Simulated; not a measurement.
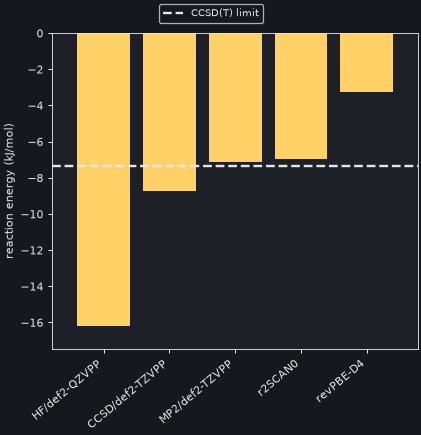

Electronic reaction energy of BH₃S₂ (SBS) + HCl (Cl) → BH₂SCl (SBCl) + H₂S (S) (SMILES in brackets) at several levels (functionals in def2-TZVPP unless a basis is named), isolated molecules at PBE0-D4 triple-zeta geometries, minima by their frequencies, no zero-point or thermal terms. The line is frozen-core CCSD(T) at the basis limit (MP2 extrapolated from triple and quadruple zeta, plus CCSD(T) less MP2 in a smaller set). No dispersion term is added to r2SCAN0. The distance of CCSD/def2-TZVPP and MP2/def2-TZVPP to the limit includes basis error.

**Which level comes closest to the line (CCSD(T) limit), and which misses most?**

Closest MP2/def2-TZVPP (−7.1 kJ/mol), against −7.4 kJ/mol; farthest HF/def2-QZVPP (−16.2 kJ/mol).

**What range do the values span, the line included?**

From −16.2 kJ/mol (HF/def2-QZVPP) to −3.2 kJ/mol (revPBE-D4).
